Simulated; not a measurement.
# AlAs wire along [111], 26 atoms a period, H-terminated: bands along the axis, part 2 of 2

What gap, if any, does the AlAs wire along [111], 26 atoms a period, H-terminated have, and how many channels would it open?

DFT PBE, plane waves, PAW; relaxation of a wire's period; PAW set soft_1 (the session's first sound run).

So far: Starting point; Relaxation of atoms and period.

### 2. Relaxation of atoms and period (continued)

Step by step:

| step | energy less that of the first step (eV) | largest force component (eV/Å) | pressure (GPa) | volume (Å³) |
| --- | --- | --- | --- | --- |
| 1 | 0.0000 | 1.0754 | 0.38 | 2905.24 |
| 2 | -2.9656 | 0.5070 | 0.23 | 2915.68 |
| 3 | -3.8305 | 0.2501 | 0.01 | 2916.25 |
| 4 | -4.0891 | 0.3068 | 0.02 | 2904.56 |
| 5 | -4.3119 | 0.1032 | -0.01 | 2880.90 |
| 6 | -4.3026 | 0.1950 | 0.01 | 2905.57 |
| 7 | -4.3367 | 0.0166 | -0.01 | 2886.91 |
| 8 | -4.3411 | 0.0276 | 0.00 | 2889.14 |
| 9* | -4.3391 | 0.0275 | 0.00 | 2889.14 |

Relaxation steps marked * repeat the geometry before them on a plane-wave basis chosen anew for their cell, so energy and pressure can jump there. Relaxation step 6 was tried and not accepted.

The run keeps the 2 symmetry operations that it works with, so distortions that break them were not tested.

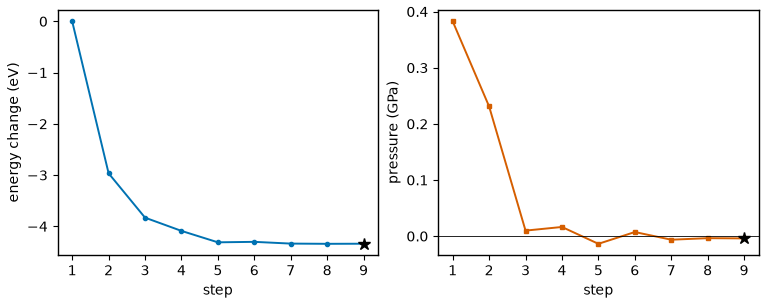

Energy and pressure along the relaxation. Stars mark steps on a basis chosen anew.

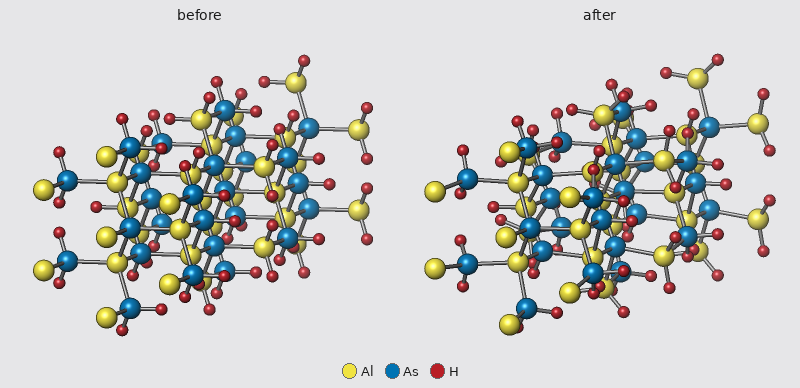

The structure before and after the relaxation, drawn at the same scale.

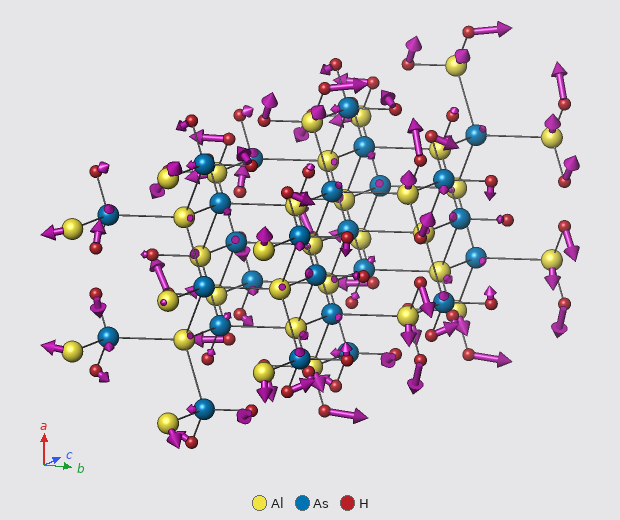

Displacements in the relaxation, exaggerated, measured against the changing cell; the longest in the cell stands for 0.74 Å. 1×1×2 cells are drawn. Some periodic images of atoms are drawn too.

| cell as run | before | after | change |
| --- | --- | --- | --- |
| c (Å) | 9.925 | 9.870 | -0.6 % |

The atoms that moved most (Å, along periodic axes as changes of fractional coordinates times the final cell, across vacuum about the mean position):

| atom | dx | dy | dz | length |
| --- | --- | --- | --- | --- |
| H46 | 0.555 | -0.431 | 0.247 | 0.745 |
| H49 | -0.555 | -0.431 | 0.247 | 0.745 |
| H45 | -0.648 | -0.267 | 0.240 | 0.741 |
| H51 | 0.648 | -0.267 | 0.240 | 0.741 |
| H42 | -0.096 | 0.690 | 0.237 | 0.736 |
| H53 | 0.096 | 0.690 | 0.237 | 0.736 |
| H44 | -0.027 | -0.615 | -0.233 | 0.658 |
| H50 | 0.027 | -0.615 | -0.233 | 0.658 |

Numbers from this step:

```yaml
cell_length_along_the_wire: 9.870 Å
```

The cell's length comes to 9.870 Å with spin left out.

### 3. Bands of the perfect wire

This step: DFT PBE, plane waves, PAW; bands of a perfect wire; PAW set soft_1.

At the relaxed period the bands are computed along the axis; those that cross an energy going forward count the channels that a perfect wire would open there.

Contents of input.yaml:

```yaml
crystal:
  lattice:
    - [17.467, 0.0, 0.0]
    - [0.0, 16.759, 0.0]
    - [0.0, 0.0, 9.8696559436]
  atoms:
    - { symbol: Al, position: [0.251278507, 0.51654466, 0.981188598] }
    - { symbol: Al, position: [0.362283364, 0.717029713, 0.980986641] }
    - { symbol: Al, position: [0.5, 0.500546811, 0.994356157] }
    - { symbol: Al, position: [0.637716636, 0.717029713, 0.980986641] }
    - { symbol: As, position: [0.26850518, 0.492518458, 0.237694194] }
    - { symbol: As, position: [0.377253003, 0.295976252, 0.237305737] }
    - { symbol: As, position: [0.391144932, 0.713776676, 0.23739026] }
    - { symbol: As, position: [0.5, 0.50067737, 0.250122051] }
    - { symbol: As, position: [0.622746997, 0.295976252, 0.237305737] }
    - { symbol: As, position: [0.608855068, 0.713776676, 0.23739026] }
    - { symbol: As, position: [0.73149482, 0.492518458, 0.237694194] }
    - { symbol: H, position: [0.203516436, 0.443581733, 0.29791732] }
    - { symbol: H, position: [0.254371703, 0.566942017, 0.321740541] }
    - { symbol: H, position: [0.30415909, 0.261661407, 0.297577649] }
    - { symbol: H, position: [0.322220082, 0.689424159, 0.321489573] }
    - { symbol: H, position: [0.399334796, 0.796967868, 0.297321164] }
    - { symbol: H, position: [0.432090683, 0.245997161, 0.321237151] }
    - { symbol: H, position: [0.567909317, 0.245997161, 0.321237151] }
    - { symbol: H, position: [0.600665204, 0.796967868, 0.297321164] }
    - { symbol: H, position: [0.69584091, 0.261661407, 0.297577649] }
    - { symbol: H, position: [0.677779918, 0.689424159, 0.321489573] }
    - { symbol: H, position: [0.745628297, 0.566942017, 0.321740541] }
    - { symbol: H, position: [0.796483564, 0.443581733, 0.29791732] }
    - { symbol: Al, position: [0.385165217, 0.431639461, 0.341276173] }
    - { symbol: Al, position: [0.5, 0.638932547, 0.341216751] }
    - { symbol: Al, position: [0.614834783, 0.431639461, 0.341276173] }
    - { symbol: As, position: [0.390939202, 0.434911683, 0.590272068] }
    - { symbol: As, position: [0.5, 0.631864331, 0.590249013] }
    - { symbol: As, position: [0.609060798, 0.434911683, 0.590272068] }
    - { symbol: H, position: [0.30476262, 0.617939894, 0.609939803] }
    - { symbol: H, position: [0.5, 0.265544501, 0.609953915] }
    - { symbol: H, position: [0.69523738, 0.617939894, 0.609939803] }
    - { symbol: H, position: [0.318782752, 0.391504886, 0.6350191] }
    - { symbol: H, position: [0.5, 0.71864845, 0.635253547] }
    - { symbol: H, position: [0.681217248, 0.391504886, 0.6350191] }
    - { symbol: Al, position: [0.376733385, 0.574754883, 0.677952176] }
    - { symbol: Al, position: [0.5, 0.352150593, 0.677850793] }
    - { symbol: Al, position: [0.623266615, 0.574754883, 0.677952176] }
    - { symbol: As, position: [0.38089373, 0.572143724, 0.926934457] }
    - { symbol: As, position: [0.5, 0.357168962, 0.926865845] }
    - { symbol: As, position: [0.61910627, 0.572143724, 0.926934457] }
    - { symbol: H, position: [0.189172639, 0.58590808, 0.971326541] }
    - { symbol: H, position: [0.237205782, 0.428643184, 0.925015045] }
    - { symbol: H, position: [0.309056743, 0.298681927, 0.923623965] }
    - { symbol: H, position: [0.273513568, 0.738162782, 0.971569541] }
    - { symbol: H, position: [0.415779891, 0.177161781, 0.972302601] }
    - { symbol: H, position: [0.428148733, 0.773486358, 0.923907174] }
    - { symbol: H, position: [0.571851267, 0.773486358, 0.923907174] }
    - { symbol: H, position: [0.584220109, 0.177161781, 0.972302601] }
    - { symbol: H, position: [0.690943257, 0.298681927, 0.923623965] }
    - { symbol: H, position: [0.726486432, 0.738162782, 0.971569541] }
    - { symbol: H, position: [0.762794218, 0.428643184, 0.925015045] }
    - { symbol: H, position: [0.810827361, 0.58590808, 0.971326541] }
    - { symbol: Al, position: [0.389016549, 0.267920722, 0.981040531] }
    - { symbol: Al, position: [0.610983451, 0.267920722, 0.981040531] }
    - { symbol: Al, position: [0.748721493, 0.51654466, 0.981188598] }
kpoints:
  mp_grid: { grid: [1, 1, 9] }
  band_path: { path: ["Γ", Z], npoints: 90 }
scf:
  occupations: { method: fermi_dirac, width: 0.05 }
hamiltonian:
  xc: pbe
  pseudopotentials: { kind: paw, paw: { folder: soft_1 } }
output:
  dos: { e_range: [-5, 4] }
  write_potential: true
  write_density: true
  volumetric_format: npy
```

Launch:

```bash
$ dft run input.yaml --threads 4 --pin off --max-ram 16384MiB --backend cpu --events-out ev --progress --plain --runs-dir out
```

Numbers of over 12 decimals in the logs are rounded to 6 here.

The program printed:

```text
[...]
Crystal: 56 atoms, lattice volume = 2889.139 Å³
Basis set: ecut = 420 eV, 56535 PW (Γ)
Bands: 188, of which v1, the nominal top of the filled ones, is band 132 counted from 1 (131 counted from 0)
Symmetry: 2 space group operations
[...]
k-points: 5 of 9 (time reversal used)
[...]
SCF iter   1: F=—  HF=-70606.281506 eV  |F-HF|=—  |Δ(HF+E_count)|=         —  Δρ=3.45e-2  dr2=3.60e1  ethr=3.10e-3  ⟨swp⟩=7.0  Hψ=4337  notcnv=0  defer=57
[...]
SCF iter  11: F=-70594.559370 eV  HF=-70594.559370 eV  |F-HF|=2.94e-9  |Δ(HF+E_count)|=   1.03e-7  Δρ=4.54e-7  dr2=1.19e-8  ethr=3.79e-11  ⟨swp⟩=17.4  Hψ=5612  notcnv=0
SCF 1 converged in 11 iterations: F = -70594.559370 eV  dr2 = 1.19e-8
[...]
NSCF: frozen V_eff on 91 k-points
WARN: pass on a band path, mesh or list of k-points: the 91 k-points are solved 16 at a time at the most, because the 14.40 GiB of host memory that the pass is priced against does not hold them all with the solver's workspace as planned. The pass can take longer, above all where fewer k-points are solved at a time than the run has threads. As a rule a larger memory budget leaves room for more at once. The budget is what a run with no `--max-ram-frac` typed is planned for, 0.8 of the host's memory or its container's limit. More memory there lifts it, and so does a share over 0.88 that is typed (of such a share the budget is ten elevenths): [rest of the remark cut]
WARN: The output density's exchange-correlation potential varies sharply where the density is thin. Do not read a vacuum level from v_tot or v_xc, or from such a field of the output density. On a cell that repeats whose density bears no net charge and no dipole along the vacuum's axis use v_es (v_loc + v_h of the components); under efield.dipole_correction with no amplitude use v_es + v_field, which holds any externa [...]
SCF converged after 11 iterations
Free energy (F): -70594.559370 eV
[...]
Internal energy: -70594.559370 eV  (E = F + TS)
E sigma→0 (E₀):  -70594.559370 eV
Fermi energy:    -1.854017 eV
[...]
--- Band table (eV; the first three rows and the last of 5) ---
  k-point 0: bands = [... 128 lower, -3.6923, -3.6916, -3.5894, -3.4103, -0.2683, -0.1702, -0.0663, -0.0643, ... 52 higher]
  k-point 1: bands = [... 128 lower, -3.6926, -3.6920, -3.5866, -3.4532, -0.2532, -0.1330, -0.0596, -0.0573, ... 52 higher]
  k-point 2: bands = [... 128 lower, -3.6938, -3.6933, -3.5802, -3.5767, -0.2133, -0.0441, -0.0377, -0.0341, ... 52 higher]
  k-point 4: bands = [... 128 lower, -3.8426, -3.6995, -3.6987, -3.5700, -0.1434, -0.0707, -0.0639, -0.0150, ... 52 higher]
```

The job ended after 31 min (4 threads of Arm Neoverse V1, shared host; peak memory 12 GiB).

Numbers from this step:

```yaml
band_gap: 3.142 eV
```

Electronic bands along the path, in eV, zero at the Fermi level; v1 is the highest filled band, c1 the lowest empty one:

| point | v4 | v3 | v2 | v1 | c1 | c2 | c3 | c4 |
| --- | --- | --- | --- | --- | --- | --- | --- | --- |
| Γ | -1.84 | -1.84 | -1.74 | -1.56 | 1.59 | 1.68 | 1.79 | 1.79 |
| Z | -1.99 | -1.85 | -1.85 | -1.72 | 1.71 | 1.78 | 1.78 | 1.83 |

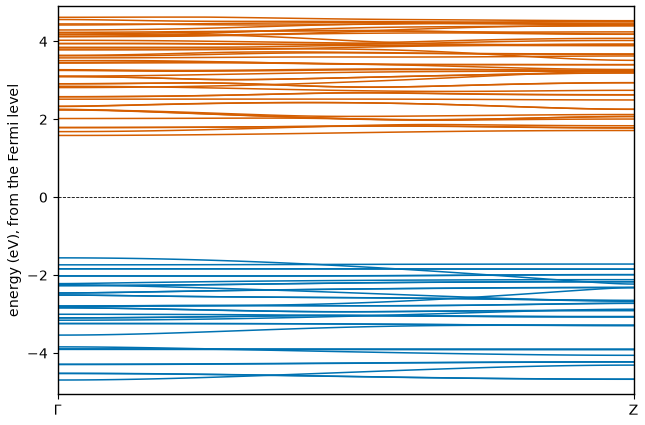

Electronic bands along the path; lines of filled and empty bands in two colours.

The gap is 3.14 eV, with spin left out.

The path shows a direct gap of 3.14 eV (valence top at Γ, conduction bottom at Γ).

### 4. What came out

```yaml
cell_length_pbe: 9.870 Å
gap_pbe: 3.14 eV
```

What this shows: Under PBE the cell's length is 9.87 Å, and a gap of 3.14 eV makes it a semiconductor. Plain hydrogen on a compound's surface is a simple closure: it may leave surface states, and facets that end in unlike atoms put a field across the wire, both of which shrink the gap.

[Logs are printed without paths, hosts, clocks, repeated set-up lines and the standing remarks that a program may print on its own settings, such as how far it seeks lower states.]

[Hosts, paths, dates, database ids (printed as entryN), source tags and the programs' standing remarks are cut or masked in the printed files.]
